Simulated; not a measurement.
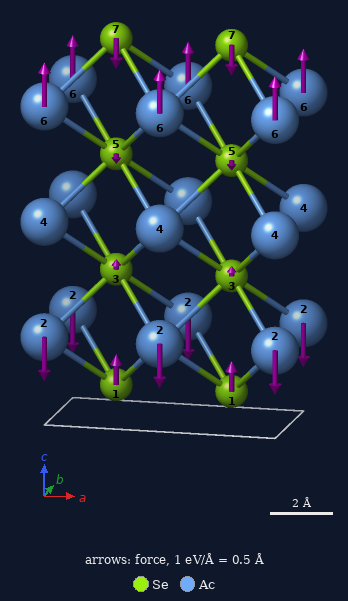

Starting geometry of a slab of composition Ac3Se4 (cut from the Pm-3m phase) with the computed forces as purple arrows. Style: ball-and-stick. Shown: the 2 × 1 repeat of the cell, outlined in the plane, without the vacuum, slightly off an axis.

The slab is the (1 0 0) face of AcSe.

These are results of an electronic-structure code, DFT PBE, scalar-relativistic, plane waves, PAW, not measurements.

Input
```yaml
crystal:
  lattice:
    - [3.8462791477, 0.0, 0.0]
    - [0.0, 3.8462791477, 0.0]
    - [0.0, 0.0, 26.5388374431]
  atoms:
    - { symbol: Se, position: [0.5, 0.5, 0.2826046927] }
    - { symbol: Ac, position: [0.0, 0.0, 0.3550697951] }
    - { symbol: Se, position: [0.5, 0.5, 0.4275348976] }
    - { symbol: Ac, position: [0.0, 0.0, 0.5] }
    - { symbol: Se, position: [0.5, 0.5, 0.5724651024] }
    - { symbol: Ac, position: [0.0, 0.0, 0.6449302049] }
    - { symbol: Se, position: [0.5, 0.5, 0.7173953073] }
basis:
  ecutwfc: 600
  ecutrho_ratio: 5
kpoints:
  mp_grid: { grid: [9, 9, 1] }
hamiltonian:
  xc: pbe
scf:
  occupations: { method: gaussian, width: 0.1 }
output:
  forces: true
  eigenvalues: true
  write_density: true
  write_potential: true
  elf: true
  volumetric_format: npy
relax:
  adjacent_minimum: "off"
  f_tol: 0.02
  max_steps: 60
efield:
  axis: 3
  dipole_correction: true
  ramp_width: 0.04
```

Run as
```bash
dft run input.yaml --threads 2 --pin off --max-ram 4096MiB --backend cpu --events-out ev --progress --plain --runs-dir out
```

### Is this structure relaxed? If not, where do the atoms go?

It isn't relaxed: the largest force vector, on Ac atoms, is 2.95 eV/Å. The atoms end up moving mostly along the starting forces (cosine between the two patterns 0.98). Over 4 geometry steps the energy falls by 1.573 eV per cell of the calculation. The largest force component goes from 2.9 to 0.0074 eV/Å. The largest moves relative to the structure's centre, 0.37 Å, are those of Ac2 and Ac6. Ac2 goes along the normal (−c). Largest moves by element: Ac 0.37 Å, Se 0.16 Å. The lattice vectors keep their values. Among the contacts that change: Ac6–Se7 3.331 → 3.056 Å, Ac2–Se3 3.331 → 3.593 Å, Ac4–Se5 3.331 → 3.301 Å. Bond angles that change, for instance: Ac2–Se1–Ac2 109.5° → 125.8°, Ac2–Se1–Ac2 70.5° → 78.0°. Cost: 8.2 min on 2 threads of Arm Neoverse N1, on a shared host, peak memory 1.8 GiB.

Limits of the set-up: the cell has an odd number of electrons but was run without spin polarisation.
